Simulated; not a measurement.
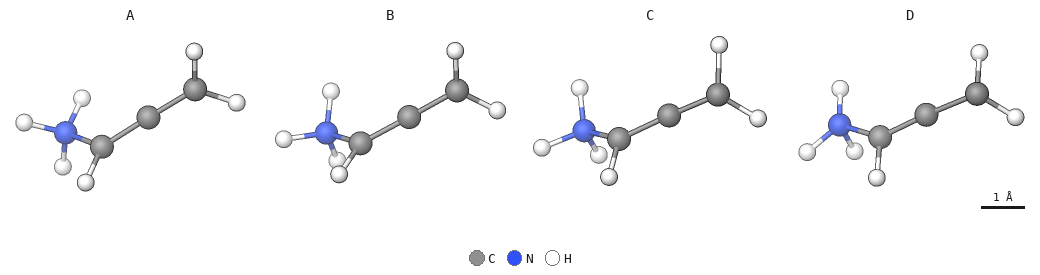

4 geometries from one relaxation of C3H6N (charge +1), in shuffled order. Style: ball-and-stick. Shown at a tilt.



Level of theory: RKS PBE-D4/def2-SVP. Set-up: force threshold 0.03 eV/Å; at most 250 steps.

Put them in the order of the run, from the start to the converged end.

Answer. D, C, B, A. They are steps 0, 2, 5, 13, at +427.5 kJ/mol, +74.7 kJ/mol, +7.68 kJ/mol relative to the last. After 10 accepted moves (13 points after the start) the energy has fallen by 427.5 kJ/mol. Largest force component: 5.1 eV/Å at the start, 0.007 eV/Å at the end. The line search rejected the trial steps at points 7, 10, 12 of the run, counted from 0. The forces were under the threshold at step 9 (counted from 0), but the run went on from there. The atom that moves furthest after the best rigid fit is an H atom (0.88 Å). By element the largest moves are H 0.88 Å, C 0.38 Å, N 0.29 Å. Among the contacts that change: C–N 1.331 → 1.492 Å, C–C 1.399 → 1.312 Å, H–N 1.004 → 1.040 Å, C–C 1.294 → 1.316 Å. Bond angles that change, for instance: H–N–H 77.0° → 106.8°, C–C–H 98.2° → 121.2°, C–C–H 103.2° → 125.8°.

Timing: the run behind this (10 atoms in its input) took 7.5 s (wall time) on 2 threads of AMD EPYC 9R45. Launch command: `dft run in.yaml --threads 2 --pin off --events-out ev --progress --plain --max-ram 4352MiB`. The host was shared, and the program was a development build.
